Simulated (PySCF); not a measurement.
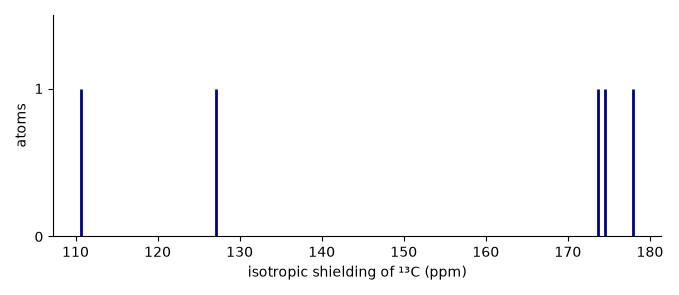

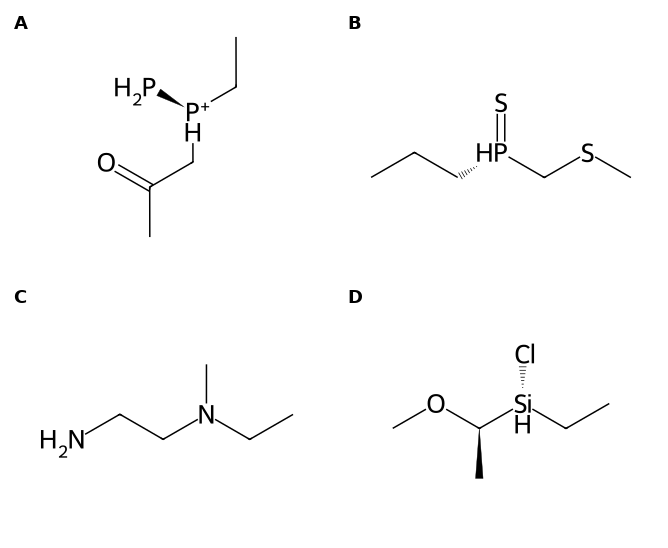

The sticks are computed shieldings of one of the molecules, for one fixed geometry (GFN2-xTB) with near-equal lines merged to their mean. Low shielding means a high chemical shift. Method: GIAO PBE0/pcSseg-1 NMR shielding, non-relativistic, gas phase (PySCF 2.14.0).

Question: Match the spectrum to a structure.

Answer: D, `CC[Si@@H](Cl)[C@@H](C)OC`. Its 5 C atoms give lines at 110.6, 127.1, 173.6, 174.5, 178.0 ppm.

The geometry is semi-empirical. Around P, Si such bond lengths and angles can be off by a tenth of an ångström or more and by several degrees, and values that hang on the shape move with them.

Timing: 4 timed runs behind this (PBE0/pcSseg-1 NMR shielding; inputs of 21 atoms) took 24 to 47 s of wall time each, on one thread of various Arm Neoverse and Intel Xeon processors. The hosts were shared, so the times are rough.
